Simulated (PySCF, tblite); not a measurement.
**C₄H₅BrF radical: geometry, infrared bands and EPR parameters**

What infrared bands and EPR parameters should C₄H₅BrF radical (`CC=[C][C@@H](F)Br`) show?

Programs: tblite 0.8.0 and PySCF 2.14.0, with density-fitted response routines of our own. Each step states its level of theory. These are calculated values for one molecule in the gas phase, unless marked as measured. Atoms count from 0, in the outputs and in this text.

**1. Starting geometry**

11 atoms, charge 0, multiplicity 2; geometry from: force field or distance geometry start.

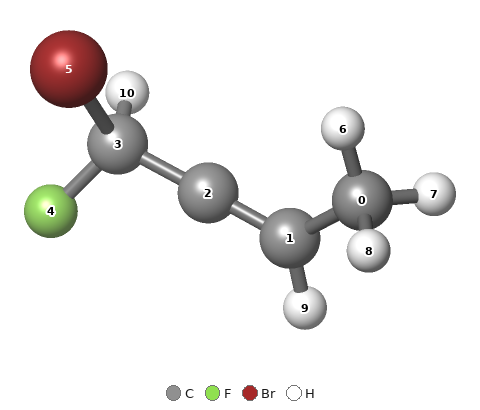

The starting geometry (carbon grey, fluorine green, bromine red, hydrogen white), atoms numbered.

**2. Geometry optimisation with GFN2-xTB**

What the job is given:

```
{"job": {"kind": "relax", "xc": "GFN2-xTB", "basis": "xTB"}, "charge": 0, "multiplicity": 2}
C     -1.769100     0.458800    -0.252600
C     -0.597800    -0.319300    -0.715900
C      0.567100    -0.360700    -0.091000
C      1.850900    -0.382500     0.579700
F      2.821700    -0.622200    -0.325800
Br     2.192700     1.296100     1.485300
H     -1.589400     0.972500     0.696100
H     -2.632100    -0.197000    -0.118300
H     -2.030300     1.213900    -0.999000
H     -0.704700    -0.880200    -1.629800
H      1.896600    -1.176600     1.345300
```

On the command line:

```
> OMP_NUM_THREADS=1 python probes_run.py task.json out
```

One launch serves the whole session: the jobs run in the order shown.

What it wrote:

```text
step      E/eV     max force
  0    -538.72013    2.927
  1    -538.82910    2.544
  2    -538.89531    0.837
  3    -538.92421    0.643
  4    -538.98427    0.357
  5    -539.01359    0.335
  6    -539.06248    0.419
  7    -539.09871    0.858
  8    -539.13109    0.615
  9    -539.18201    0.906
 10    -539.20788    0.695
 11    -539.23266    0.442
 12    -539.25560    0.414
 13    -539.27120    0.448
 14    -539.29226    0.496
 15    -539.31479    0.404
 16    -539.33165    0.235
 17    -539.33827    0.181
 18    -539.34248    0.201
 19    -539.34799    0.222
 20    -539.35309    0.187
 21    -539.35665    0.139
 22    -539.35867    0.125
 23    -539.36078    0.141
 24    -539.36386    0.169
 25    -539.36710    0.185
 26    -539.37001    0.146
 27    -539.37292    0.180
 28    -539.37640    0.229
 29    -539.38109    0.244
 30    -539.38685    0.189
 31    -539.39202    0.221
 32    -539.39657    0.221
 33    -539.40175    0.204
 34    -539.40723    0.244
 35    -539.41189    0.164
 36    -539.41550    0.132
 37    -539.41874    0.158
 38    -539.42280    0.213
 39    -539.42822    0.256
 40    -539.43371    0.261
 41    -539.43766    0.148
 42    -539.44160    0.253
 43    -539.44547    0.250
 44    -539.45674    0.242
 45    -539.46225    0.240
 46    -539.46757    0.145
 47    -539.46917    0.122
 48    -539.47108    0.124
 49    -539.47326    0.109
 50    -539.47475    0.075
 51    -539.47532    0.077
 52    -539.47599    0.098
 53    -539.47676    0.084
 54    -539.47745    0.083
 55    -539.47792    0.082
 56    -539.47839    0.069
 57    -539.47912    0.079
 58    -539.48011    0.088
 59    -539.48102    0.066
 60    -539.48163    0.065
 61    -539.48215    0.085
 62    -539.48280    0.088
 63    -539.48344    0.065
 64    -539.48385    0.042
 65    -539.48402    0.035
 66    -539.48412    0.032
 67    -539.48422    0.022
 68    -539.48428    0.017
 69    -539.48432    0.015
 70    -539.48434    0.015
 71    -539.48439    0.019
 72    -539.48447    0.025
 73    -539.48463    0.033
 74    -539.48485    0.049
 75    -539.48513    0.061
 76    -539.48549    0.064
 77    -539.48593    0.055
 78    -539.48636    0.045
 79    -539.48659    0.029
 80    -539.48665    0.012
 81    -539.48666    0.007
```

Step by step: (not every step is listed)

```
step  energy from step 0 (eV)  largest force (eV/Å)
   0                   0.0000                2.9266
   1                  -0.1090                2.5442
   2                  -0.1752                0.8373
   3                  -0.2041                0.6432
   4                  -0.2641                0.3567
   5                  -0.2935                0.3352
   6                  -0.3424                0.4186
   7                  -0.3786                0.8579
   8                  -0.4110                0.6155
  14                  -0.5721                0.4964
  20                  -0.6330                0.1870
  26                  -0.6499                0.1457
  32                  -0.6764                0.2206
  38                  -0.7027                0.2129
  44                  -0.7366                0.2420
  50                  -0.7546                0.0751
  56                  -0.7583                0.0686
  62                  -0.7627                0.0881
  68                  -0.7641                0.0169
  74                  -0.7647                0.0495
  76                  -0.7654                0.0642
  77                  -0.7658                0.0550
  78                  -0.7662                0.0446
  79                  -0.7665                0.0291
  80                  -0.7665                0.0119
  81                  -0.7665                0.0071
```

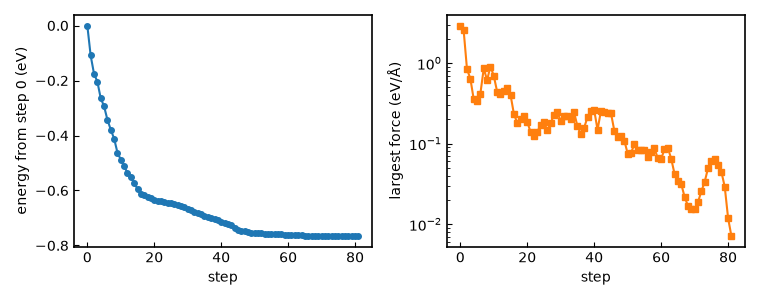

Energy and largest force along the relaxation.

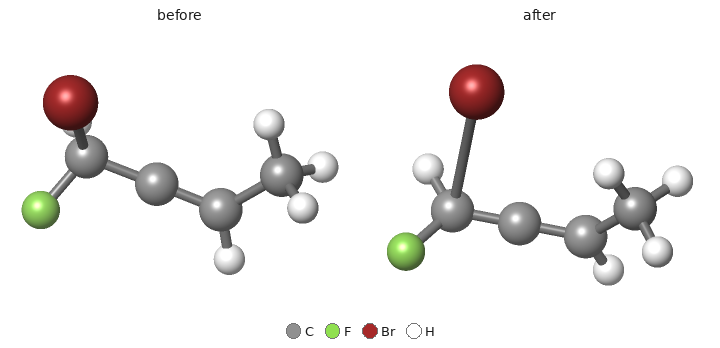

Before and after, at one scale.

Close pairs (by a distance rule), those that changed most:

```
  bond  before (Å)  after (Å)  change (Å)
C3–Br5       1.938      3.041      +1.103
 C2–C3       1.449      1.310      -0.138
 C1–C2       1.323      1.293      -0.030
C3–H10       1.104      1.082      -0.022
 C0–C1       1.481      1.494      +0.014
 C3–F4       1.349      1.340      -0.009
 C0–H6       1.094      1.085      -0.009
 C1–H9       1.078      1.085      +0.008
```

The end geometry stands in the next job.

**3. Harmonic vibrations with GFN2-xTB**

What the job is given:

```
{"job": {"kind": "ir", "xc": "GFN2-xTB", "basis": "xTB"}, "charge": 0, "multiplicity": 2}
C     -1.556147     0.627156    -0.282775
C     -0.652284    -0.518647    -0.604679
C      0.571518    -0.647436    -0.208486
C      1.815657    -0.762864     0.186330
F      2.839678    -0.306022    -0.547164
Br     1.298308     1.458452     2.197865
H     -1.063347     1.334415     0.376338
H     -2.461843     0.256939     0.193919
H     -1.841071     1.131993    -1.204470
H     -1.089630    -1.301267    -1.216046
H      2.144584    -1.270050     1.083203
```

What it wrote:

```text
mode    cm-1     km/mol
  1      42.4      2.60
  2      59.3      0.80
  3      97.3      0.84
  4     125.1      1.59
  5     138.7      1.54
  6     203.1      1.70
  7     301.6      1.08
  8     489.9      7.71
  9     570.1      4.08
 10     714.8      8.95
 11     811.5     14.67
 12     904.1     14.70
 13    1017.7     20.39
 14    1031.3     58.25
 15    1082.3     87.56
 16    1161.9     20.06
 17    1215.6     13.16
 18    1381.6     11.16
 19    1396.5     69.84
 20    1455.2      5.20
 21    1465.8     11.82
 22    2036.0    226.26
 23    3001.0      1.34
 24    3017.5      8.72
 25    3028.2      9.75
 26    3051.5      8.68
 27    3074.7     10.61
```

Which atoms move in the most intense modes:

```
cm⁻¹  km/mol                               atoms
 812    14.7                   H9 44 %, H10 39 %
 904    14.7  C3 24 %, C0 21 %, H8 15 %, C1 13 %
1018    20.4  H7 37 %, H8 18 %, C0 16 %, C1 11 %
1031    58.2  H9 17 %, C3 17 %, H8 16 %, H6 14 %
1082    87.6  C1 26 %, C3 18 %, C0 17 %, H6 15 %
1162    20.1                   H9 35 %, H10 34 %
1396    69.8                    C3 39 %, C1 35 %
2036   226.3           C2 66 %, C1 20 %, C3 12 %
```

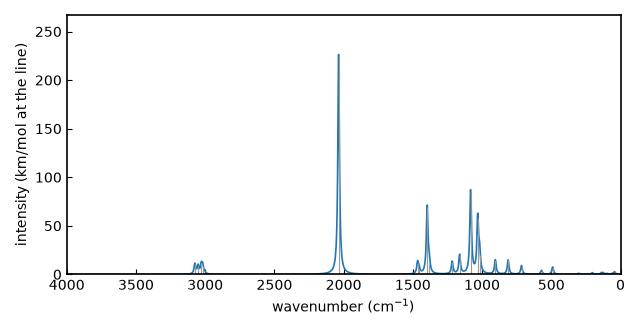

The infrared spectrum from these modes, unscaled. Lines are broadened to a width of 14 cm⁻¹ (Lorentzian).

The optimised geometry no longer has the bonds of the starting formula, so what follows describes that rearranged structure.

**4. EPR parameters: B3LYP/def2-TZVP-core+pcH-1**

Settings changed since step 3:

```diff
@@ -1,2 +1,2 @@
-{"job": {"kind": "ir", "xc": "GFN2-xTB", "basis": "xTB"}, "charge": 0, "multiplicity": 2}
+{"job": {"kind": "epr", "basis": "pcH-1"}, "charge": 0, "multiplicity": 2}
 C     -1.556147     0.627156    -0.282775
```

With the program's defaults for keys left out, this is: UKS B3LYP, def2-TZVP-core on Br, pcH-1 on C F H, non-relativistic, mean-field spin-orbit, GIAO.

What it wrote:

```text
UKS, coarse grid
  cycle   1  E = -2829.27791346  |g| = 1.58e+00
  cycle   2  E = -2829.15368934  |g| = 7.81e-01
  cycle   3  E = -2829.04444091  |g| = 7.73e-01
  cycle   4  E = -2829.37078221  |g| = 2.41e-01
  cycle   5  E = -2829.39505806  |g| = 6.94e-02
  cycle   6  E = -2829.39650351  |g| = 3.05e-02
  cycle   7  E = -2829.39699106  |g| = 5.61e-03
  cycle   8  E = -2829.39700786  |g| = 2.48e-03
  cycle   9  E = -2829.39701355  |g| = 1.05e-03
  cycle  10  E = -2829.39701363  |g| = 8.03e-04
UKS, final grid
  cycle   1  E = -2829.39704939  |g| = 8.01e-04
  cycle   2  E = -2829.39704920  |g| = 1.34e-03
  cycle   3  E = -2829.39705022  |g| = 2.21e-04
  cycle   4  E = -2829.39705040  |g| = 2.18e-04
  cycle   5  E = -2829.39705070  |g| = 1.25e-04
  cycle   6  E = -2829.39705080  |g| = 7.21e-05
  cycle   7  E = -2829.39705082  |g| = 3.57e-05
  cycle   8  E = -2829.39705082  |g| = 1.94e-05
E = -2829.39705082 Eh   <S^2> = 0.7531 (exact 0.7500)
g shifts (ppm)      1          2          3
  rmc          -281       -281       -281
  gc            -39         80         81
  oz_so          42     743796     876934
  total        -277     743596     876734
hyperfine (MHz)  atom isotope    a_iso     a_fc   dipolar eigenvalues
    0   13C       6.35       6.35     -2.02     -1.11      3.14
    1   13C     -11.56     -11.56     -3.62      1.59      2.04
    2   13C       9.80       9.80    -16.52    -14.26     30.78
    3   13C      14.36      14.36    -11.84     -9.66     21.50
    4   19F      19.01      19.01    -35.13    -32.26     67.39
    5  79Br     -37.77     -37.77   -577.56   -576.47   1154.03
    6    1H       0.33       0.33     -3.42     -1.15      4.57
    7    1H      -2.23      -2.23     -1.12     -0.74      1.86
    8    1H      -2.57      -2.57     -1.23     -0.72      1.95
    9    1H      35.96      35.96     -1.85     -1.02      2.86
   10    1H      -0.16      -0.16     -6.56     -1.61      8.16
```

Wall time 100 s (1 thread of Arm Neoverse V1, shared host); peak memory 1.1 GiB.

Principal g values 2.00204, 2.74592, 2.87905; g(iso) = 2.54234, against 2.00232 for a free electron. They are not to be trusted: the run shows nearly degenerate orbitals, where second-order g theory doesn't apply.

Hyperfine couplings, nucleus by nucleus at this fixed geometry (no averaging over rotations):

```
nuclei  isotope  a(iso) (MHz)  a(iso) (G, at g = 2.0023)  largest dipolar term (MHz)
   Br5     79Br         -37.8                      -13.5                      1154.0
    H9       1H          36.0                       12.8                         2.9
    F4      19F          19.0                        6.8                        67.4
    C3      13C          14.4                        5.1                        21.5
    C1      13C         -11.6                       -4.1                        -3.6
    C2      13C           9.8                        3.5                        30.8
    C0      13C           6.4                        2.3                         3.1
    H8       1H          -2.6                       -0.9                         1.9
    H7       1H          -2.2                       -0.8                         1.9
    H6       1H           0.3                        0.1                         4.6
   H10       1H          -0.2                       -0.1                         8.2
```

Mulliken spin populations:

```
atom  value (e)
  C0       0.02
  C1      -0.03
  C2       0.17
  C3       0.07
  F4       0.01
 Br5       0.76
  H6       0.00
  H7       0.00
  H8       0.00
  H9       0.01
 H10       0.00
```

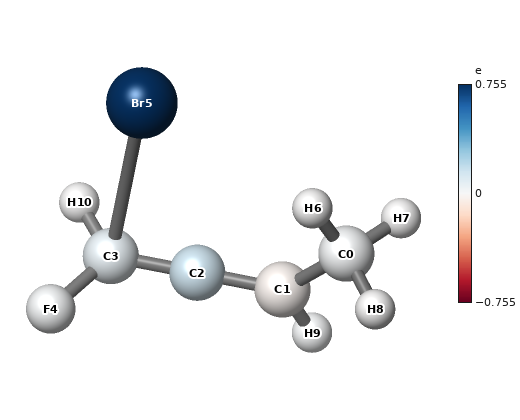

Mulliken spin populations, as colours on the atoms.

The fields below are evaluated on a grid from the run's orbitals.

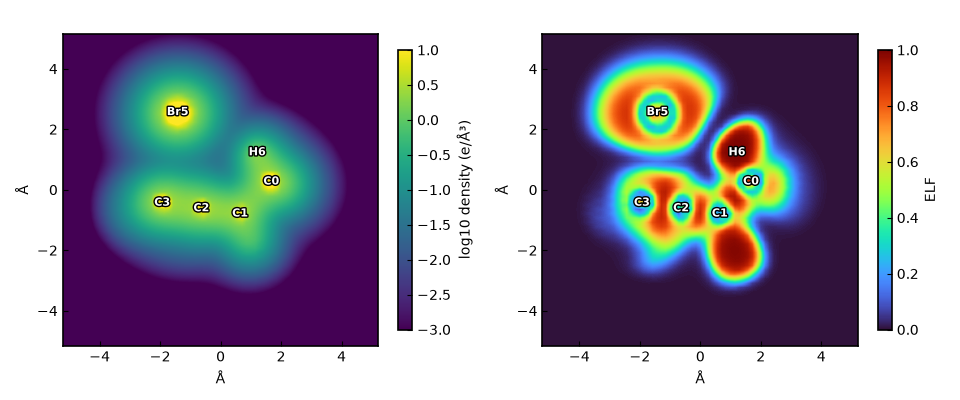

Density (left) and ELF (right) in a plane through or near 6 of the atoms.

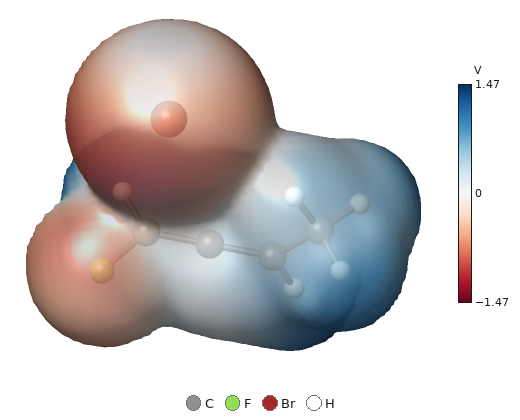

The potential that a unit positive charge feels on the 0.002 e/bohr³ surface, from -0.93 V near Br5 to 1.47 V near H9.

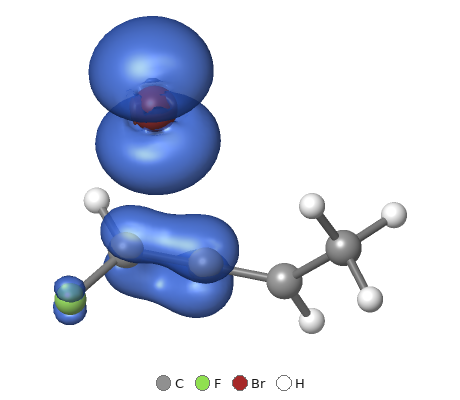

Spin density at ±0.03 e/Å³ (alpha excess blue, beta excess red).

**5. Outcome**

```
                                                                  quantity                                            value
                                 strongest single infrared mode (GFN2-xTB)                            2036 cm⁻¹, 226 km/mol
                                              zero-point energy (GFN2-xTB)                                    47.0 kcal/mol
                                                            g(iso) (B3LYP)                                          2.54234
                                                                      ⟨S²⟩                               0.753 (exact 0.75)
                                                            largest a(iso)                           79Br on Br5, -37.8 MHz
potential on the surface of density 0.002 e/bohr³, 1st and 99th percentile                               -0.93 V and 1.47 V
                                             property runs in this session  1, of which 0 failed and 1 gave unsound results
```

What this shows: Relaxing lowered the energy by 0.767 eV in 81 steps; the close pair that moved most is C3–Br5, from 1.938 to 3.041 Å. The frame itself reshapes: C3···Br5 goes from 1.94 to 3.04 Å. All 27 modes are real, so the xTB geometry is a minimum. The strongest single mode, at 2036 cm⁻¹, moves mainly C2. GFN2-xTB is a fitted tight-binding method: band positions and strengths are rough. Its intensities can rank the bands wrongly. The structure rearranged or came apart on optimisation; the results belong to the end geometry, not to the formula as drawn. Br5 carries the largest spin population, 0.76 e. The isotropic g lies 540.0 ppt above the free-electron value. These values are not to be trusted: the run shows nearly degenerate orbitals, where second-order g theory doesn't apply. The hyperfine terms hold no scalar relativity, which the heavier nuclei need. Their spin-orbit part is missing too, as the state is near-degenerate. These values are for one conformer; the search (at its own cheap level) found 1 more, at 0.29 kcal/mol, and measured spectra average over such forms.
